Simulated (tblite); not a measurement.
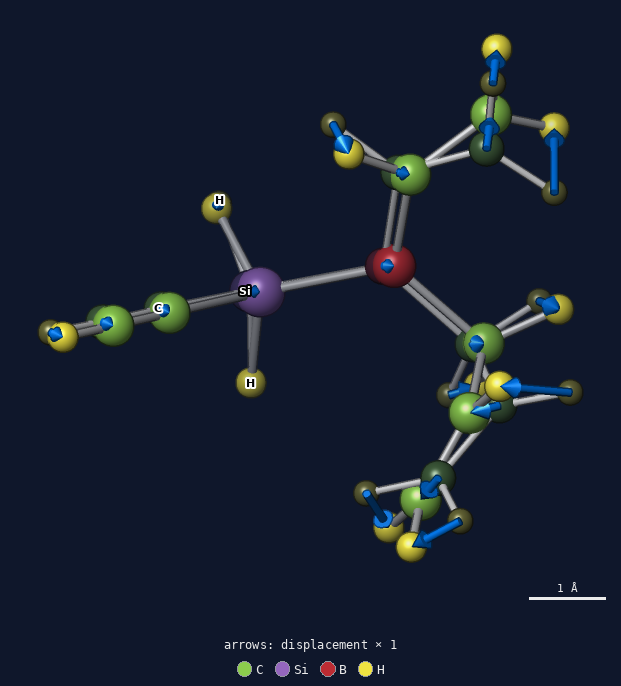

This is a relaxation of C7H11BSi. The starting structure is drawn faded, the final one solid; blue arrows show the displacements, at their true length. The two geometries are superimposed by the best rigid fit.

A ball-and-stick model, seen face on.

The calculation used tblite 0.8.0, GFN2-xTB geometry optimisation, gas phase. 

### Atoms of which element are displaced furthest, and by how much?

Hydrogen: up to 1.25 Å, against 0.62 Å for carbon.

### What happened in the run?

The largest move after the best rigid fit is that of an H atom, 1.25 Å. By element the largest moves are H 1.25 Å, C 0.62 Å, B 0.19 Å, Si 0.15 Å. Among the contacts that change: C–Si 1.805 → 1.859 Å, B–C 1.584 → 1.547 Å, B–Si 1.938 → 1.969 Å, C–C 1.344 → 1.322 Å. Bond angles that change, for instance: B–C–C 111.3° → 101.5°, B–Si–H 109.3° → 115.6°, B–Si–H 110.2° → 116.3°. Among other motions, groups turn about B–C by about 40°, C–C by about 25°. Over 186 geometry steps the energy falls by 25.2 kJ/mol. The run took 1 s on 1 thread of AMD EPYC 9B45 (shared host).
